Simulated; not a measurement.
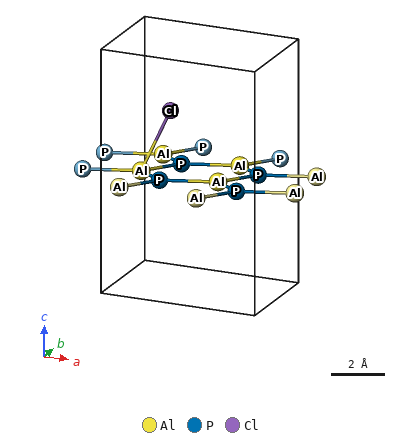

**Figure 1.** The starting structure (ball-and-stick view of the cell of the calculation, with the vacuum cut short, seen slightly off an axis; neighbours outside the cell are drawn fainter). An atom can appear more than once, as a periodic image. Near neighbours in the periodic cell (some may lie outside the picture): Al has 1 Cl at 2.60 Å and 3 P at 2.27 Å; Al has 3 P at 2.27 Å; P has 3 Al at 2.27 Å; Cl has 1 Al at 2.60 Å.

# Geometry relaxation, with input and output: Al$_{4}$P$_{4}$Cl (part 1 of 3)

- system: Al$_{4}$P$_{4}$Cl (slab, 9 atoms in the cell)
- method: DFT PBE+D3(BJ), scalar-relativistic, plane waves, PAW, PAW set soft_1, spin-polarised

The input holds or restrains some coordinates. Forces given for the steps count only the free coordinates.

## Input
```yaml
crystal:
  lattice:
    - [7.8526112915, -1.0e-10, 0.0]
    - [-3.9263056457, 6.8005608646, 0.0]
    - [0.0, 0.0, 15.5087508995]
  atoms:
    - { symbol: Al, position: [0.1666666667, 0.3333333333, 0.2584831574] }
    - { symbol: Al, position: [0.1666666667, 0.8333333333, 0.2584831574] }
    - { symbol: Al, position: [0.6666666667, 0.3333333333, 0.2584831574] }
    - { symbol: Al, position: [0.6666666667, 0.8333333333, 0.2584831574] }
    - { symbol: P, position: [0.3333333333, 0.1666666667, 0.2579189018] }
    - { symbol: P, position: [0.3333333333, 0.6666666667, 0.2579189018] }
    - { symbol: P, position: [0.8333333333, 0.1666666667, 0.2579189018] }
    - { symbol: P, position: [0.8333333333, 0.6666666667, 0.2579189018] }
    - { symbol: Cl, position: [0.3333333333, 0.4166666667, 0.4095806628], spin: 1.0 }
basis:
  ecutwfc: 420
kpoints:
  mp_grid: { grid: [6, 6, 1] }
hamiltonian:
  xc: pbe
  pseudopotentials: { kind: paw, paw: { folder: soft_1 } }
  dispersion: d3bj
scf:
  occupations: { method: gaussian, width: 0.05 }
output:
  forces: true
  eigenvalues: true
  populations: true
  write_density: true
  write_potential: true
  elf: true
  volumetric_format: npy
magnetization:
  spin_polarized: true
relax:
  adjacent_minimum: "off"
  f_tol: 0.025
  max_steps: 16
  constraints: [{ sites: [0, 1, 2, 3, 4, 5, 6, 7] }, { sites: [8], fix: xy }]
efield:
  axis: 3
  dipole_correction: true
  ramp_width: 0.04
```

Hardware: 1 thread of Arm Neoverse V2, 24 GiB of memory available, shared host.

Launched with:
```bash
dft run input.yaml --threads 1 --pin off --max-ram 3072MiB --backend cpu --events-out ev --progress --plain --runs-dir out
```

## Output
```
Engine: dft, aarch64-unknown-linux-gnu
Pseudopotentials: kind: paw
Pseudopotential: Al, paw, valence charge 3, recommended cutoff 420 eV (normal), [file]
Pseudopotential: P, paw, valence charge 5, recommended cutoff 420 eV (normal), [file]
Pseudopotential: Cl, paw, valence charge 7, recommended cutoff 420 eV (normal), [file]
Functional definition: PBE
  parameter kappa = 0.804
  parameter beta = 0.06672455060314922
  exchange = pbe_x(kappa = kappa, mu = beta*pi^2/3)
  correlation = pbe_c(beta = beta)
Crystal: 9 atoms, lattice volume = 828.201 Å³
Basis set: ecut = 420 eV, 16149 PW (Γ), exchange–correlation on 108×108×216 points (8 copies of the dense FFT grid, shifted against one another)
Bands: 29, of which v1, the nominal top of the filled ones, is band 20 counted from 1 (19 counted from 0)
Symmetry: 2 space group operations
k-points: 13 of 36 (time reversal used)
Non-local potential: Al, projectors of the file, l = 0: 2, l = 1: 2, l = 2: 1
Non-local potential: P, projectors of the file, l = 0: 2, l = 1: 2, l = 2: 1
Non-local potential: Cl, projectors of the file, l = 0: 2, l = 1: 2, l = 2: 1
PAW form: soft (Blöchl's): semilocal exchange-correlation on the pseudo side does not see the compensation charge
PAW one-centre angular grid: Al, 110 points (default); XC on 64 Gauss nodes
PAW one-centre angular grid: P, 110 points (default); XC on 64 Gauss nodes
PAW one-centre angular grid: Cl, 110 points (default); XC on 64 Gauss nodes
Initial density: superposition of atomic densities (neutral atoms: chi_scale 0, normalization atom)
Starting moments: Σ|m| = 1 μB on 1 of 9 sites
Initial wavefunctions: pseudopotential atomic-orbital guess
Functional: x = pbe(κ = 0.804, μ = 0.2195149727645171), c = pbe(β = 0.06672455060314922)
SCF iter   1: F=—  HF=-6256.623576 eV  |F-HF|=—  |Δ(HF+E_count)|=         —  Δρ=1.31e-2 (↑1.24e-2 ↓1.31e-2)  dr2=8.17e0  dr2_m=1.67e-1  M=0.933 μB ∫|m|=0.967 μB  β_m=0.30  ethr=3.10e-3  p=0.000 e·Å  D=3.93e-8 V/Å  ΔV_dip=-0.00 eV  dr2_dipole=1.03e-1  V_vac-E_F(+/−)=7.12/7.12 eV  ⟨swp⟩=14.2  Hψ=5632  notcnv=0
efield: sawtooth ramp at fractional position 0.8137 (placed from the atoms, in the widest stretch of the axis that holds none; the zero of the levels goes with the place), width 0.0400; the density the first Hamiltonian is built on has a dipole p = 0.000 e·Å; the dipole correction subtracts the counter field D = 3.93e-8 V/Å, which shifts the + side's vacuum level by -0.00 eV against the − side's; the planar-averaged density in the ramp window peaks in size at 3.1e-7 e/Å³
preconditioner: auto → LDOS  [metal: Δε(μ)=0.042 eV  Ē_g=8.031 eV  σ=0.050 eV  W_gap=0.45  n_scr=56 (ndim 8)  ℏωp=7.8 eV  f_vac=0.614  D(μ)=3.26/eV (n_scr^D=4)]
spin=Collinear: LDOS preconditioning applied to the charge; magnetization (m = ρ↑ − ρ↓) channel mixes plain (no charge-response kernel on spin).
SCF iter   2: F=—  HF=-6255.047483 eV  |F-HF|=—  |Δ(HF+E_count)|=    1.58e0  Δρ=8.32e-3 (↑7.71e-3 ↓8.32e-3)  dr2=2.79e0  dr2_m=8.93e-2  M=0.973 μB ∫|m|=1.008 μB  β_m=0.30  ethr=3.10e-3  p=-0.099 e·Å  D=-2.17e-2 V/Å  ΔV_dip=0.34 eV  dr2_dipole=5.78e-2  V_vac-E_F(+/−)=6.73/6.39 eV  ⟨swp⟩=3.0  Hψ=1622  notcnv=0  defer=68  κ⁻¹=1.0e0(r=1)
preconditioner: auto → Resta (q_TF=auto, 1.640 Å⁻¹)  ε∞=2.0  [insulator: Δε(μ)=0.070 eV  Ē_g=7.796 eV  σ=0.050 eV  W_gap=0.68  n_scr=56 (ndim 8)  ℏωp=7.8 eV  f_vac=0.621  D(μ)=1.49/eV (n_scr^D=2)  ε∞_Penn≈2.0  vacuum switching on, ρ_ref=4.4e-3 e/Å³]
spin=Collinear: Resta preconditioning applied to the charge; magnetization (m = ρ↑ − ρ↓) channel mixes plain (no charge-response kernel on spin).
SCF iter   3: F=—  HF=-6254.328927 eV  |F-HF|=—  |Δ(HF+E_count)|=   7.19e-1  Δρ=3.41e-3 (↑3.41e-3 ↓2.88e-3)  dr2=1.53e-1  dr2_m=3.53e-2  M=0.997 μB ∫|m|=1.041 μB  β_m=0.30  ethr=3.10e-3  p=-0.299 e·Å  D=-6.54e-2 V/Å  ΔV_dip=1.01 eV  dr2_dipole=2.42e-4  V_vac-E_F(+/−)=6.31/5.29 eV  ⟨swp⟩=3.2  Hψ=1462  notcnv=0  defer=68  κ⁻¹=2.8e-2(r=2)
SCF iter   4: F=—  HF=-6254.341203 eV  |F-HF|=—  |Δ(HF+E_count)|=   1.23e-2  Δρ=2.31e-3 (↑2.31e-3 ↓2.16e-3)  dr2=5.95e-2  dr2_m=2.23e-2  M=0.999 μB ∫|m|=1.050 μB  β_m=0.30  ethr=3.93e-4  p=-0.296 e·Å  D=-6.46e-2 V/Å  ΔV_dip=1.00 eV  dr2_dipole=5.10e-4  V_vac-E_F(+/−)=6.24/5.24 eV  ⟨swp⟩=2.2  Hψ=1041  notcnv=0  defer=64  κ⁻¹=8.7e-3(r=3)
SCF iter   5: F=—  HF=-6254.354076 eV  |F-HF|=—  |Δ(HF+E_count)|=   1.29e-2  Δρ=1.39e-3 (↑1.39e-3 ↓1.23e-3)  dr2=4.50e-3  dr2_m=1.21e-2  M=1.000 μB ∫|m|=1.060 μB  β_m=0.30  ethr=1.53e-4  p=-0.323 e·Å  D=-7.06e-2 V/Å  ΔV_dip=1.10 eV  dr2_dipole=8.38e-5  V_vac-E_F(+/−)=6.19/5.10 eV  ⟨swp⟩=3.1  Hψ=1360  notcnv=0  defer=65  κ⁻¹=5.7e-4(r=4)
SCF iter   6: F=—  HF=-6254.362840 eV  |F-HF|=—  |Δ(HF+E_count)|=   8.76e-3  Δρ=1.00e-3 (↑1.00e-3 ↓9.40e-4)  dr2=8.30e-4  dr2_m=6.94e-3  M=1.000 μB ∫|m|=1.066 μB  β_m=0.30  ethr=1.15e-5  p=-0.334 e·Å  D=-7.29e-2 V/Å  ΔV_dip=1.13 eV  dr2_dipole=9.02e-6  V_vac-E_F(+/−)=6.19/5.06 eV  ⟨swp⟩=2.7  Hψ=1215  notcnv=0  defer=65  κ⁻¹=1.1e-4(r=5)
SCF iter   7: F=—  HF=-6254.367454 eV  |F-HF|=—  |Δ(HF+E_count)|=   4.61e-3  Δρ=7.33e-4 (↑7.33e-4 ↓7.30e-4)  dr2=2.14e-4  dr2_m=4.02e-3  M=1.000 μB ∫|m|=1.072 μB  β_m=1.20  ethr=2.13e-6  p=-0.337 e·Å  D=-7.36e-2 V/Å  ΔV_dip=1.14 eV  dr2_dipole=2.98e-6  V_vac-E_F(+/−)=6.18/5.04 eV  ⟨swp⟩=2.1  Hψ=1191  notcnv=0  defer=65
Mixer restart at iter 7: flushing history
spin-set hold released at iteration 7 (site moments contracting): the magnetisation degrees of freedom join the quasi-Newton model from the next iteration; the mixer history was flushed
SCF iter   8: F=—  HF=-6254.374029 eV  |F-HF|=—  |Δ(HF+E_count)|=   6.58e-3  Δρ=1.82e-4 (↑9.99e-5 ↓1.82e-4)  dr2=1.22e-3  dr2_m=6.60e-5  M=1.000 μB ∫|m|=1.092 μB  β_m=1.20  ethr=5.48e-7  p=-0.338 e·Å  D=-7.38e-2 V/Å  ΔV_dip=1.14 eV  dr2_dipole=1.15e-4  V_vac-E_F(+/−)=6.16/5.02 eV  ⟨swp⟩=3.0  Hψ=1714  notcnv=0  defer=65  κ⁻¹=1.0e0(r=1)
density mixer auto → broyden: gapped, with many states about μ (density of states about μ 0.55 of a free-electron gas's, 56 screened modes)
SCF iter   9: F=—  HF=-6254.373887 eV  |F-HF|=—  |Δ(HF+E_count)|=   1.41e-4  Δρ=7.20e-5 (↑7.20e-5 ↓6.59e-5)  dr2=2.17e-4  dr2_m=4.27e-6  M=1.000 μB ∫|m|=1.096 μB  β_m=1.20  ethr=5.48e-7  p=-0.343 e·Å  D=-7.49e-2 V/Å  ΔV_dip=1.16 eV  dr2_dipole=4.62e-6  V_vac-E_F(+/−)=6.17/5.00 eV  ⟨swp⟩=2.2  Hψ=1221  notcnv=0  defer=65  κ⁻¹=1.5e-1(r=2)
SCF iter  10: F=—  HF=-6254.373823 eV  |F-HF|=—  |Δ(HF+E_count)|=   6.45e-5  Δρ=4.25e-5 (↑4.25e-5 ↓4.24e-5)  dr2=6.76e-5  dr2_m=1.13e-7  M=1.000 μB ∫|m|=1.097 μB  β_m=1.20  ethr=5.48e-7  p=-0.344 e·Å  D=-7.51e-2 V/Å  ΔV_dip=1.17 eV  dr2_dipole=5.01e-9  V_vac-E_F(+/−)=6.17/5.00 eV  ⟨swp⟩=1.8  Hψ=813  notcnv=0  defer=65  κ⁻¹=5.0e-3(r=3)
SCF iter  11: F=—  HF=-6254.373794 eV  |F-HF|=—  |Δ(HF+E_count)|=   2.87e-5  Δρ=1.56e-5 (↑1.54e-5 ↓1.56e-5)  dr2=1.08e-5  dr2_m=1.15e-7  M=1.000 μB ∫|m|=1.097 μB  β_m=1.20  ethr=4.01e-8  p=-0.344 e·Å  D=-7.51e-2 V/Å  ΔV_dip=1.17 eV  dr2_dipole=5.93e-7  V_vac-E_F(+/−)=6.17/5.00 eV  ⟨swp⟩=24.8  Hψ=8973  notcnv=0  κ⁻¹=6.8e-4(r=4)
SCF iter  12: F=—  HF=-6254.373795 eV  |F-HF|=—  |Δ(HF+E_count)|=   9.30e-7  Δρ=7.76e-6 (↑5.78e-6 ↓7.76e-6)  dr2=1.81e-6  dr2_m=4.25e-8  M=1.000 μB ∫|m|=1.097 μB  β_m=1.20  ethr=2.76e-8  p=-0.345 e·Å  D=-7.53e-2 V/Å  ΔV_dip=1.17 eV  dr2_dipole=4.44e-8  V_vac-E_F(+/−)=6.17/5.00 eV  ⟨swp⟩=14.8  Hψ=6835  notcnv=0  κ⁻¹=2.4e-4(r=5)
SCF iter  13: F=-6254.373796 eV  HF=-6254.373796 eV  |F-HF|=4.72e-8  |Δ(HF+E_count)|=   7.27e-7  Δρ=3.18e-6 (↑3.18e-6 ↓3.12e-6)  dr2=3.04e-7  dr2_m=3.57e-9  M=1.000 μB ∫|m|=1.097 μB  ethr=4.64e-9  p=-0.344 e·Å  D=-7.53e-2 V/Å  ΔV_dip=1.17 eV  dr2_dipole=5.73e-10  V_vac-E_F(+/−)=6.17/5.00 eV  ⟨swp⟩=12.4  Hψ=6100  notcnv=0
SCF 1 converged in 13 iterations: F = -6254.373796 eV  dr2 = 3.04e-7
  greatest PAW one-centre occupation: 0.912 electrons in one spin orbital (limit 2), on the Cl atom at site 8 (counted from 0), in its partial waves of l = 0
relax step   1: F+E_penalty+E_count = -6254.37379592 eV  Δ(F+E_penalty+E_count) = +0.000e0 eV  max|allowed force component| = 5.870e-1 eV/Å  Δτ_max = 0.0000 Å  (13 SCF iters, dr2 threshold 1.56e-5 eV, accepted)
Initial density: handed on by an earlier stage of this run
Starting moments: Σ|m| = 1 μB on 1 of 9 sites; this step starts from the density that it was given
Initial wavefunctions: those handed on with the density
iter 1 solved again at ethr=7.95e-5 eV; its pass at ethr=3.10e-3 eV (dr2=3.10e-2 eV) is discarded
SCF iter   1: F=—  HF=-6254.423609 eV  |F-HF|=—  |Δ(HF+E_count)|=         —  Δρ=9.81e-4 (↑6.67e-4 ↓9.81e-4)  dr2=3.48e-2  dr2_m=2.58e-3  M=1.000 μB ∫|m|=1.093 μB  β_m=1.20  ethr=7.95e-5  p=-0.344 e·Å  D=-7.53e-2 V/Å  ΔV_dip=1.17 eV  dr2_dipole=4.62e-3  V_vac-E_F(+/−)=6.10/4.94 eV  ⟨swp⟩=2.3  Hψ=2604  notcnv=0  defer=78
efield: sawtooth ramp at fractional position 0.8137 (handed on by an earlier solve), width 0.0400; the density the first Hamiltonian is built on has a dipole p = -0.344 e·Å; the dipole correction subtracts the counter field D = -7.53e-2 V/Å, which shifts the + side's vacuum level by +1.17 eV against the − side's; the planar-averaged density in the ramp window peaks in size at 1.6e-6 e/Å³
preconditioner: auto → Resta (q_TF=auto, 1.640 Å⁻¹)  ε∞=2.1  [insulator: Δε(μ)=0.185 eV  Ē_g=7.527 eV  σ=0.050 eV  W_gap=0.99  n_scr=56 (ndim 8)  ℏωp=7.8 eV  f_vac=0.643  D(μ)=0.06/eV (n_scr^D=0)  ε∞_Penn≈2.1  vacuum switching on, ρ_ref=4.1e-3 e/Å³]
spin=Collinear: Resta preconditioning applied to the charge; magnetization (m = ρ↑ − ρ↓) channel mixes plain (no charge-response kernel on spin).
SCF iter   2: F=—  HF=-6254.419698 eV  |F-HF|=—  |Δ(HF+E_count)|=   3.91e-3  Δρ=3.63e-4 (↑2.87e-4 ↓3.63e-4)  dr2=3.81e-3  dr2_m=1.72e-4  M=1.000 μB ∫|m|=1.094 μB  β_m=1.20  ethr=7.95e-5  p=-0.308 e·Å  D=-6.73e-2 V/Å  ΔV_dip=1.04 eV  dr2_dipole=5.53e-5  V_vac-E_F(+/−)=6.03/4.99 eV  ⟨swp⟩=2.0  Hψ=1093  notcnv=0  defer=78  κ⁻¹=1.0e0(r=1)
density mixer auto → broyden: gapped, with many states about μ (density of states about μ 0.52 of a free-electron gas's, 56 screened modes)
SCF iter   3: F=—  HF=-6254.419290 eV  |F-HF|=—  |Δ(HF+E_count)|=   4.08e-4  Δρ=2.02e-4 (↑1.92e-4 ↓2.02e-4)  dr2=1.30e-3  dr2_m=4.73e-6  M=1.000 μB ∫|m|=1.095 μB  β_m=1.20  ethr=9.78e-6  p=-0.303 e·Å  D=-6.61e-2 V/Å  ΔV_dip=1.03 eV  dr2_dipole=3.39e-6  V_vac-E_F(+/−)=6.01/4.98 eV  ⟨swp⟩=2.1  Hψ=1052  notcnv=0  defer=78  κ⁻¹=2.7e-2(r=2)
SCF iter   4: F=—  HF=-6254.419022 eV  |F-HF|=—  |Δ(HF+E_count)|=   2.68e-4  Δρ=8.75e-5 (↑8.75e-5 ↓8.72e-5)  dr2=1.90e-4  dr2_m=3.99e-6  M=1.000 μB ∫|m|=1.097 μB  β_m=1.20  ethr=3.33e-6  p=-0.300 e·Å  D=-6.54e-2 V/Å  ΔV_dip=1.01 eV  dr2_dipole=1.17e-5  V_vac-E_F(+/−)=5.99/4.98 eV  ⟨swp⟩=2.1  Hψ=1129  notcnv=0  defer=78  κ⁻¹=4.8e-3(r=3)
SCF iter   5: F=—  HF=-6254.419010 eV  |F-HF|=—  |Δ(HF+E_count)|=   1.25e-5  Δρ=4.25e-5 (↑4.22e-5 ↓4.25e-5)  dr2=4.08e-5  dr2_m=3.01e-7  M=1.000 μB ∫|m|=1.096 μB  β_m=1.20  ethr=4.88e-7  p=-0.297 e·Å  D=-6.48e-2 V/Å  ΔV_dip=1.00 eV  dr2_dipole=3.38e-7  V_vac-E_F(+/−)=5.98/4.98 eV  ⟨swp⟩=2.3  Hψ=1052  notcnv=0  defer=78  κ⁻¹=9.2e-4(r=4)
iter 6 did not close the SCF: its close was put off for a magnetic moment that had not settled (scf_convergence_deferred on its scf_iter line)
SCF iter   6: F=-6254.419010 eV  HF=-6254.419009 eV  |F-HF|=2.67e-7  |Δ(HF+E_count)|=   4.86e-7  Δρ=1.31e-5 (↑1.31e-5 ↓1.28e-5)  dr2=4.13e-6  dr2_m=2.40e-7  M=1.000 μB ∫|m|=1.096 μB  β_m=1.20  ethr=5.52e-8  p=-0.295 e·Å  D=-6.46e-2 V/Å  ΔV_dip=1.00 eV  dr2_dipole=1.21e-7  V_vac-E_F(+/−)=5.98/4.98 eV  ⟨swp⟩=22.9  Hψ=8479  notcnv=0  κ⁻¹=1.4e-4(r=5)
SCF iter   7: F=-6254.419011 eV  HF=-6254.419010 eV  |F-HF|=2.96e-7  |Δ(HF+E_count)|=   8.72e-7  Δρ=5.66e-6 (↑5.50e-6 ↓5.66e-6)  dr2=7.11e-7  dr2_m=5.39e-9  M=1.000 μB ∫|m|=1.096 μB  ethr=1.06e-8  p=-0.296 e·Å  D=-6.46e-2 V/Å  ΔV_dip=1.00 eV  dr2_dipole=4.12e-9  V_vac-E_F(+/−)=5.98/4.98 eV  ⟨swp⟩=11.3  Hψ=6301  notcnv=0
SCF 2 converged in 7 iterations: F = -6254.419011 eV  dr2 = 7.11e-7
relax step   2: F+E_penalty+E_count = -6254.41901060 eV  Δ(F+E_penalty+E_count) = -4.521e-2 eV  max|allowed force component| = 2.542e-1 eV/Å  Δτ_max = 0.1050 Å  (7 SCF iters, dr2 threshold 2.15e-5 eV, accepted)
```

Time and hardware: the PBE+D3(BJ) relaxation behind this (9 atoms in its input) took 5.7 min (wall time) on one thread of Intel Xeon Platinum 8175M (Skylake/Cascade Lake). The machine was shared, so the time is rough. The program was a development build.
